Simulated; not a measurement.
# Geometry relaxation, with input and output: AlH₂OF

- system: AlH₂OF
- method: RKS B3LYP/def2-SVP

The input holds or restrains some coordinates. It belongs to a series of runs on one base structure; here: pulled along the bonds that form and break, towards end B.

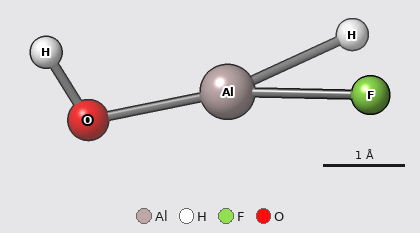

*The starting structure (ball-and-stick view, seen at a tilt). Sticks mark near contacts.*

Bond lengths as drawn: Al–F 1.89 Å, Al–H 1.76 Å, Al–O 1.78 Å and H–O 1.01 Å.

**Summary**

```tsv
quantity	value
outcome	converged under the restraints of the input
total energy	−11388.8919 eV
mean-field energy	−11388.8919 eV
largest force (length of the vector) at the end, held atoms and coordinates included	0.134 eV/Å
hardware	1 thread of Intel Xeon (Granite Rapids), 32 GiB of memory available, shared host
wall time	13 s
peak memory	0.14 GiB
```

**The input**
```yaml
crystal:
  periodic: [false, false, false]
  atoms:
    - { symbol: Al, position_ang: [0.0, 0.0, 0.0] }
    - { symbol: H, position_ang: [1.104, 0.0, 1.3707] }
    - { symbol: F, position_ang: [1.8591, 0.0, 0.3402] }
    - { symbol: O, position_ang: [-1.5415, 0.0, -0.89] }
    - { symbol: H, position_ang: [-2.0512, -0.8467, -0.6815] }
basis:
  gaussian: { orbitals: def2-SVP }
hamiltonian:
  xc: b3lyp
relax:
  f_tol: 0.15
  max_steps: 25
  restrain:
    - { distance: [1, 2], at: 0.92, k: 30.0 }
    - { distance: [0, 1], at: 2.76, k: 30.0 }
    - { distance: [0, 2], at: 2.89, k: 30.0 }
```

Command:
```bash
dft run input.yaml --threads 1 --pin off --max-ram 2048MiB --backend cpu --events-out ev --progress --plain --runs-dir out
```

**Log**
```
The last accepted step is kept in [file] (removed where the run ends without a failure and the disk answers)
Engine: dft, x86_64-unknown-linux-gnu
Functional definition: B3LYP
  parameter a0 = 0.2
  parameter ax = 0.72
  parameter ac = 0.81
  exchange = (1 - a0 - ax)*slater_x + ax*b88_x + a0*exact_x
  correlation = (1 - ac)*vwn_rpa_c + ac*lyp_c
558 factors; integrals over basis functions are off by at most 4.1e-4 eV
mean field evaluation 1: about -11380.4273 eV, gradient 6.3e1 eV
mean field evaluation 2: about -11341.9363 eV, gradient 1.5e2 eV
mean field evaluation 4: about -11386.8562 eV, gradient 1.8e1 eV
mean field evaluation 8: about -11387.4654 eV, gradient 1.2e-1 eV
mean field -11387.46541484 eV, -418.4816352941 hartree, gradient 2.3e-5 eV, S^2 0.000000; 0 other end points of the search recorded, 0 dependent functions left out
the calculation of the forces begins
reference -11387.46563087 eV, -418.4816432329 hartree; 16, 16 occupied and 40, 40 virtual orbitals, 558 factors
relax step   1: F+E_penalty+E_count = -11387.46541484 eV  Δ(F+E_penalty+E_count) = +0.000e0 eV  max|allowed force component| = 1.551e0 eV/Å  E_restraint = 31.91810179 eV  max|allowed force component, restraints' pulls added| = 4.914e1 eV/Å  Δτ_max = 0.0000 Å  (24 SCF iters, accepted)
  distance H 1 - F 2 = 1.2775 Å
  distance Al 0 - H 1 = 1.7600 Å
  distance Al 0 - F 2 = 1.8900 Å
these checks for a lower state are left out or cut short: starts, cluster_reference, orbital_swaps, neighbouring_geometries, increment
558 factors; integrals over basis functions are off by at most 4.5e-4 eV
mean field evaluation 16: about -11386.5267 eV, gradient 1.6e1 eV
mean field -11387.08696489 eV, -418.4677275148 hartree, gradient 3.4e-5 eV, S^2 0.000000; 0 other end points of the search recorded, 0 dependent functions left out
[... from here on the field's lines of each further geometry are left out, up to the last ...]
relax step   2: F+E_penalty+E_count = -11387.08696489 eV  Δ(F+E_penalty+E_count) = +3.784e-1 eV  max|allowed force component| = 2.961e0 eV/Å  E_restraint = 16.50203501 eV  max|allowed force component, restraints' pulls added| = 3.208e1 eV/Å  Δτ_max = 0.1950 Å  (30 SCF iters, accepted)
relax step   3: F+E_penalty+E_count = -11386.75235730 eV  Δ(F+E_penalty+E_count) = +3.346e-1 eV  max|allowed force component| = 8.710e0 eV/Å  E_restraint = 5.39950009 eV  max|allowed force component, restraints' pulls added| = 1.392e1 eV/Å  Δτ_max = 0.1949 Å  (29 SCF iters, accepted)
relax step   4: F+E_penalty+E_count = -11387.58221682 eV  Δ(F+E_penalty+E_count) = -8.299e-1 eV  max|allowed force component| = 7.082e0 eV/Å  E_restraint = 0.59745917 eV  max|allowed force component, restraints' pulls added| = 6.373e0 eV/Å  Δτ_max = 0.1950 Å  (28 SCF iters, accepted)
relax step   5: F+E_penalty+E_count = -11388.43742267 eV  Δ(F+E_penalty+E_count) = -8.552e-1 eV  max|allowed force component| = 1.005e0 eV/Å  E_restraint = 0.01918689 eV  max|allowed force component, restraints' pulls added| = 1.593e0 eV/Å  Δτ_max = 0.1949 Å  (28 SCF iters, accepted)
relax step   6: F+E_penalty+E_count = -11388.48049524 eV  Δ(F+E_penalty+E_count) = -4.307e-2 eV  max|allowed force component| = 7.948e-1 eV/Å  E_restraint = 0.00955497 eV  max|allowed force component, restraints' pulls added| = 8.321e-1 eV/Å  Δτ_max = 0.2000 Å  (28 SCF iters, accepted)
relax step   7: F+E_penalty+E_count = -11388.57660998 eV  Δ(F+E_penalty+E_count) = -9.611e-2 eV  max|allowed force component| = 6.429e-1 eV/Å  E_restraint = 0.00886756 eV  max|allowed force component, restraints' pulls added| = 6.429e-1 eV/Å  Δτ_max = 0.2000 Å  (28 SCF iters, accepted)
relax step   8: F+E_penalty+E_count = -11388.67643994 eV  Δ(F+E_penalty+E_count) = -9.983e-2 eV  max|allowed force component| = 6.544e-1 eV/Å  E_restraint = 0.00358281 eV  max|allowed force component, restraints' pulls added| = 6.544e-1 eV/Å  Δτ_max = 0.1995 Å  (28 SCF iters, accepted)
relax step   9: F+E_penalty+E_count = -11388.73801438 eV  Δ(F+E_penalty+E_count) = -6.157e-2 eV  max|allowed force component| = 5.726e-1 eV/Å  E_restraint = 0.00220813 eV  max|allowed force component, restraints' pulls added| = 5.726e-1 eV/Å  Δτ_max = 0.1400 Å  (28 SCF iters, accepted)
relax step  10: F+E_penalty+E_count = -11388.81935530 eV  Δ(F+E_penalty+E_count) = -8.134e-2 eV  max|allowed force component| = 5.227e-1 eV/Å  E_restraint = 0.00133274 eV  max|allowed force component, restraints' pulls added| = 5.227e-1 eV/Å  Δτ_max = 0.1746 Å  (28 SCF iters, accepted)
relax step  11: F+E_penalty+E_count = -11388.87316925 eV  Δ(F+E_penalty+E_count) = -5.381e-2 eV  max|allowed force component| = 5.586e-1 eV/Å  E_restraint = 0.00592990 eV  max|allowed force component, restraints' pulls added| = 7.589e-1 eV/Å  Δτ_max = 0.1980 Å  (28 SCF iters, accepted)
relax step  12: F+E_penalty+E_count = -11388.88617744 eV  Δ(F+E_penalty+E_count) = -1.301e-2 eV  max|allowed force component| = 2.404e-1 eV/Å  E_restraint = 0.00070266 eV  max|allowed force component, restraints' pulls added| = 8.742e-2 eV/Å  Δτ_max = 0.0811 Å  (22 SCF iters, accepted)
relax step  13: F+E_penalty+E_count = -11388.76070338 eV  Δ(F+E_penalty+E_count) = +1.255e-1 eV  max|allowed force component| = 2.405e0 eV/Å  E_restraint = 0.07381946 eV  max|allowed force component, restraints' pulls added| = 4.438e0 eV/Å  Δτ_max = 0.1631 Å  (28 SCF iters, rejected (line search))
relax step  14: F+E_penalty+E_count = -11388.89047592 eV  Δ(F+E_penalty+E_count) = -4.298e-3 eV  max|allowed force component| = 1.726e-1 eV/Å  E_restraint = 0.00070948 eV  max|allowed force component, restraints' pulls added| = 1.352e-1 eV/Å  Δτ_max = 0.0799 Å  (22 SCF iters, accepted)
relax step  15: F+E_penalty+E_count = -11388.88915494 eV  Δ(F+E_penalty+E_count) = +1.321e-3 eV  max|allowed force component| = 3.004e-1 eV/Å  E_restraint = 0.00115929 eV  max|allowed force component, restraints' pulls added| = 3.411e-1 eV/Å  Δτ_max = 0.0977 Å  (22 SCF iters, rejected (line search))
the calculation of the forces begins
reference -11388.89188799 eV, -418.5340572155 hartree; 16, 16 occupied and 40, 40 virtual orbitals, 558 factors
relax step  16: F+E_penalty+E_count = -11388.89167520 eV  Δ(F+E_penalty+E_count) = -1.199e-3 eV  max|allowed force component| = 1.074e-1 eV/Å  E_restraint = 0.00097287 eV  max|allowed force component, restraints' pulls added| = 9.017e-2 eV/Å  Δτ_max = 0.0384 Å  (22 SCF iters, accepted)
  distance H 1 - F 2 = 0.9280 Å
  distance Al 0 - H 1 = 2.7589 Å
  distance Al 0 - F 2 = 2.8896 Å
```

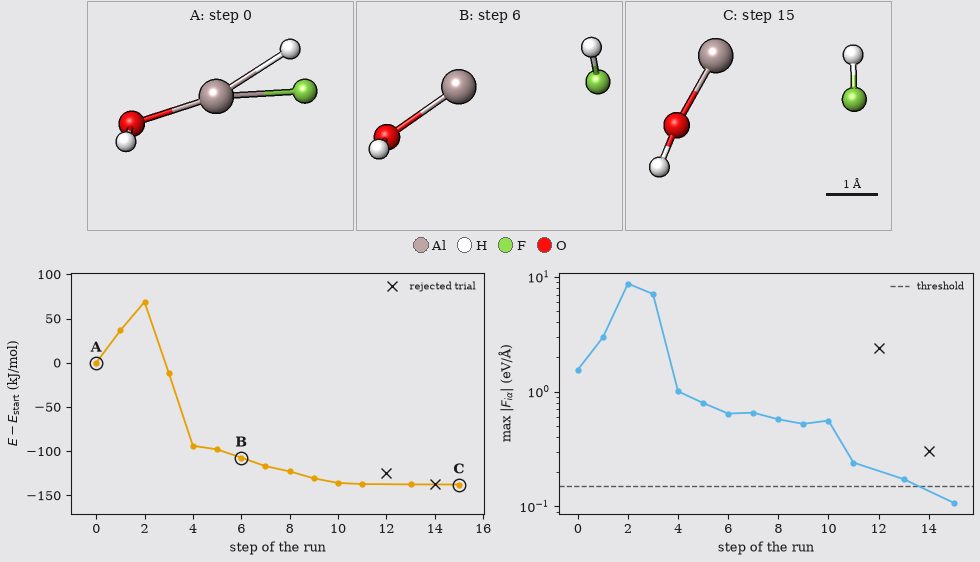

*Frames of the restrained relaxation (ball-and-stick view, seen at a tilt) above the curves, on which the letters mark them (the first geometry is step 0 here and step 1 in the log).*

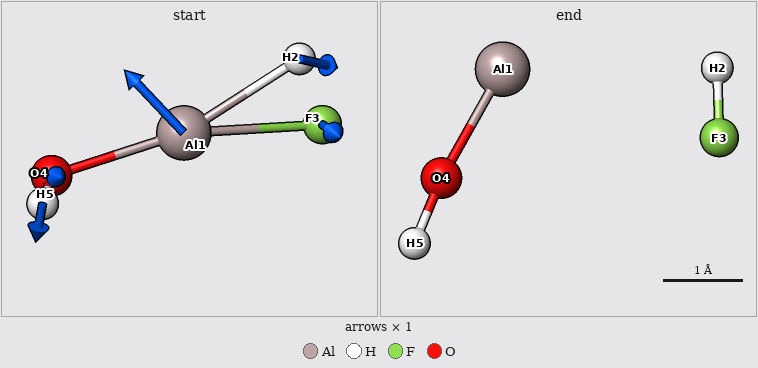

*Before (left) and after (right) the restrained relaxation, at one scale (ball-and-stick view, seen at a tilt). The blue arrows give the displacements, at true length.*

Al1 moves most after the best rigid fit: 1.11 Å. By element the largest moves are Al 1.11 Å, H 0.82 Å, F 0.62 Å, O 0.38 Å. Among the contacts that change: Al1–F3 1.890 → 2.890 Å, Al1–H2 1.760 → 2.759 Å, H2–F3 1.278 → 0.928 Å, Al1–O4 1.780 → 1.686 Å. New bonds form: H2–F3 (1.28 → 0.93 Å). Bonds break: Al1–F3 (1.89 → 2.89 Å), Al1–H2 (1.76 → 2.76 Å). Among the angles that change: Al1–O4–H5 109.5° → 173.5°. Over 15 geometry steps the energy falls by 137.6 kJ/mol. Largest force component: 1.6 eV/Å at the start, 0.11 eV/Å at the end. The line search rejected the trial steps at points 12, 14 (counted from 0) and went back. (Atoms are counted from 1 in the order of the input.)

```
558 factors; integrals over basis functions are off by at most 6.7e-4 eV
mean field -11388.89167520 eV, -418.5340493956 hartree, gradient 2.2e-5 eV, S^2 0.000000; 1 other end points of the search recorded, 0 dependent functions left out
the calculation of the forces begins
reference -11388.89188799 eV, -418.5340572155 hartree; 16, 16 occupied and 40, 40 virtual orbitals, 558 factors
Total energy: -11388.89188799 eV, -418.5340572155 hartree
Atom 0 at    -0.791066     0.705650     0.389504 Å, force    -0.004896    -0.025335    -0.020423 eV/Å
Atom 1 at     1.823198     0.250312     1.144493 Å, force     0.002498     0.107373     0.079433 eV/Å
Atom 2 at     1.829288    -0.495462     0.592297 Å, force    -0.009129    -0.103907    -0.079792 eV/Å
Atom 3 at    -1.570222    -0.330979    -0.687678 Å, force    -0.002627     0.014320     0.011004 eV/Å
Atom 4 at    -1.920797    -0.976222    -1.299217 Å, force     0.014154     0.007549     0.009778 eV/Å
Dipole moment:    -0.032892    -0.005717    -0.012940 e Å
```

**Trajectory as extended XYZ (Å, eV, eV/Å), 16 frames, from step=1 to step=16**
```
5
Properties=species:S:1:pos:R:3:forces:R:3 step=1 energy=-11387.46542
Al    0.0000    0.0000    0.0000   -0.8151   0.0488   0.6608
H     1.1040    0.0000    1.3707   -0.8175  -0.0033   0.2860
F     1.8591    0.0000    0.3402    0.2214   0.0154  -1.2171
O    -1.5415    0.0000   -0.8900    0.6550  -1.5508   0.7022
H    -2.0512   -0.8467   -0.6815    0.7562   1.4898  -0.4319
5
Properties=species:S:1:pos:R:3:forces:R:3 step=2 energy=-11387.08697
Al   -0.1654    0.0013   -0.1033    2.9613   0.2623   2.5850
H     1.2348    0.0000    1.4341    1.0260  -0.0092  -2.7371
F     1.9327    0.0001    0.4076   -1.3901   0.0143   1.9380
O    -1.5799   -0.0052   -0.9150   -2.5699  -1.0205  -1.3428
H    -2.0519   -0.8429   -0.6840   -0.0272   0.7530  -0.4431
5
Properties=species:S:1:pos:R:3:forces:R:3 step=3 energy=-11386.75236
Al   -0.3360    0.0077   -0.1971    8.7102   0.6282   5.3852
H     1.3856   -0.0004    1.4376    2.3733  -0.0037  -3.7691
F     2.0208    0.0002    0.5365   -1.8564   0.0082   3.6720
O    -1.6383   -0.0114   -0.9482   -8.3399  -0.4632  -4.8949
H    -2.0617   -0.8427   -0.6893   -0.8873  -0.1695  -0.3933
5
Properties=species:S:1:pos:R:3:forces:R:3 step=4 energy=-11387.58222
Al   -0.4411    0.0419   -0.2607    7.0815   0.9333   4.0744
H     1.5760   -0.0016    1.4287   -0.9283   0.0066   1.1092
F     2.1209   -0.0010    0.7038    1.4426  -0.0095  -1.0204
O    -1.7708   -0.0248   -1.0236   -6.3734  -0.1114  -3.9472
H    -2.1146   -0.8611   -0.7088   -1.2224  -0.8190  -0.2159
5
Properties=species:S:1:pos:R:3:forces:R:3 step=5 energy=-11388.43742
Al   -0.4961    0.2181   -0.1983    0.5010   0.4978   0.3943
H     1.6884   -0.0307    1.4873    0.2044   0.0567  -0.3812
F     2.2575   -0.0190    0.7436    0.0606  -0.0772   0.3867
O    -1.8637   -0.1032   -1.1719   -0.5218  -1.0048   0.3342
H    -2.2157   -0.9119   -0.7213   -0.2441   0.5275  -0.7340
5
Properties=species:S:1:pos:R:3:forces:R:3 step=6 energy=-11388.48049
Al   -0.4984    0.0436   -0.1006    0.0355   0.2862   0.1148
H     1.7500    0.0449    1.5000    0.1921  -0.0102  -0.4083
F     2.2875    0.0025    0.7334    0.0688   0.0049   0.3983
O    -1.8391   -0.0854   -1.1881   -0.1928  -0.7948   0.5384
H    -2.3296   -0.8523   -0.8053   -0.1037   0.5139  -0.6432
5
Properties=species:S:1:pos:R:3:forces:R:3 step=7 energy=-11388.57661
Al   -0.5769    0.1433    0.0540   -0.2546   0.1971  -0.1224
H     1.7896    0.0730    1.4786    0.0103   0.0054  -0.1464
F     2.2582   -0.0557    0.6836    0.1827  -0.0316   0.1060
O    -1.7576   -0.1449   -1.1968    0.0919  -0.4404   0.6429
H    -2.3429   -0.8624   -0.8800   -0.0303   0.2696  -0.4802
5
Properties=species:S:1:pos:R:3:forces:R:3 step=8 energy=-11388.67644
Al   -0.6430    0.2735    0.1900   -0.3677   0.0651  -0.2867
H     1.8090    0.1153    1.4380   -0.0313   0.0277  -0.0470
F     2.1932   -0.1454    0.6319    0.1527  -0.0705  -0.0071
O    -1.6677   -0.1938   -1.1435    0.1252  -0.2520   0.6544
H    -2.3212   -0.8962   -0.9770    0.1211   0.2297  -0.3136
5
Properties=species:S:1:pos:R:3:forces:R:3 step=9 energy=-11388.73801
Al   -0.6857    0.3896    0.2555   -0.3245  -0.0105  -0.3128
H     1.8075    0.1372    1.3978   -0.0434   0.0597   0.0206
F     2.1238   -0.2195    0.6004    0.1134  -0.1036  -0.0716
O    -1.6098   -0.2226   -1.0837    0.2150  -0.0211   0.5726
H    -2.2654   -0.9314   -1.0306    0.0395   0.0755  -0.2088
5
Properties=species:S:1:pos:R:3:forces:R:3 step=10 energy=-11388.81935
Al   -0.6914    0.5438    0.2683   -0.0836   0.0916   0.0180
H     1.8046    0.1441    1.3647   -0.0454   0.1083   0.0718
F     2.0625   -0.2824    0.5820    0.0910  -0.1511  -0.1118
O    -1.5839   -0.2789   -0.9205   -0.4168  -0.5227  -0.0175
H    -2.2214   -0.9733   -1.1551    0.4549   0.4739   0.0394
5
Properties=species:S:1:pos:R:3:forces:R:3 step=11 energy=-11388.87317
Al   -0.7078    0.6221    0.2924   -0.2072  -0.1261  -0.1566
H     1.8468    0.2569    1.2632    0.0434  -0.3242  -0.3436
F     1.9707   -0.4239    0.6285   -0.0382   0.2907   0.3150
O    -1.6246   -0.3585   -0.7438    0.4885   0.5459   0.5586
H    -2.1147   -0.9433   -1.3009   -0.2865  -0.3863  -0.3735
5
Properties=species:S:1:pos:R:3:forces:R:3 step=12 energy=-11388.88618
Al   -0.7452    0.6375    0.3399    0.0179   0.0998   0.0834
H     1.8501    0.2675    1.1997   -0.0346   0.2150   0.1515
F     1.9168   -0.4591    0.6301    0.0358  -0.2404  -0.1716
O    -1.6160   -0.3411   -0.7149    0.0158  -0.0005   0.0083
H    -2.0353   -0.9514   -1.3155   -0.0348  -0.0738  -0.0716
5
Properties=species:S:1:pos:R:3:forces:R:3 step=13 energy=-11388.76070 accepted=F
Al   -0.7970    0.7095    0.4128   -0.0536  -0.1903  -0.1457
H     1.8645    0.3285    1.0727   -0.2013  -2.3867  -1.0790
F     1.7985   -0.5673    0.6602    0.1604   2.4051   1.0778
O    -1.5801   -0.3646   -0.6377   -0.5707  -0.9507  -1.3118
H    -1.9155   -0.9527   -1.3685    0.6652   1.1226   1.4587
5
Properties=species:S:1:pos:R:3:forces:R:3 step=14 energy=-11388.89048
Al   -0.7779    0.6823    0.3738    0.0154   0.0354   0.0326
H     1.8344    0.2575    1.1608   -0.0089   0.1663   0.1192
F     1.8567   -0.4850    0.6066    0.0026  -0.1726  -0.1269
O    -1.5851   -0.3348   -0.6976    0.0595   0.1062   0.1032
H    -1.9577   -0.9667   -1.3041   -0.0686  -0.1352  -0.1281
5
Properties=species:S:1:pos:R:3:forces:R:3 step=15 energy=-11388.88916 accepted=F
Al   -0.8180    0.7242    0.4177    0.0687   0.0495   0.0627
H     1.8172    0.2440    1.1122    0.0182   0.2714   0.2000
F     1.7923   -0.5111    0.5796   -0.0235  -0.2587  -0.1921
O    -1.5590   -0.3181   -0.6738   -0.1719  -0.3004  -0.2933
H    -1.8622   -0.9857   -1.2962    0.1085   0.2382   0.2226
5
Properties=species:S:1:pos:R:3:forces:R:3 step=16 energy=-11388.89168
Al   -0.7911    0.7056    0.3895   -0.0049  -0.0253  -0.0204
H     1.8232    0.2503    1.1445    0.0025   0.1074   0.0794
F     1.8293   -0.4955    0.5923   -0.0091  -0.1039  -0.0798
O    -1.5702   -0.3310   -0.6877   -0.0026   0.0143   0.0110
H    -1.9208   -0.9762   -1.2992    0.0142   0.0075   0.0098
```
